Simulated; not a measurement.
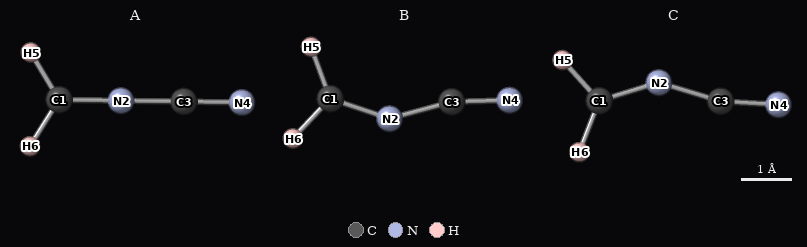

3 geometries from a converged minimum-energy path of C$_{2}$H$_{2}$N$_{2}$, shuffled. The picture is a ball-and-stick view, seen at a tilt.

Computed with RKS B3LYP/def2-SVP. Set-up: 9 movable images; climbing image; force threshold 0.03 eV/Å; iteration limit 60; starting path by image-dependent pair potential.

### One of them is the converged climbing image. Which?

A. In order along the path, whose images run from 0 to 10: B (image 3, +28.7 kJ/mol), A (image 5, +54.8 kJ/mol), C (image 7, +28.5 kJ/mol). The motion is an in-plane inversion: the angle C1–N2–C3 opens from 122° to 180° on the way and closes on the other side (122° at the end). No bond forms or breaks between the ends. Among the angles between lasting bonds that change up to the highest image: C1–N2–C3 122.1° → 179.7°, N2–C3–N4 173.7° → 179.9°.

Cost: 2.6 min on 1 thread of Intel(R) Xeon(R) Processor @ 2.70GHz, on a shared host, peak memory 0.13 GiB.
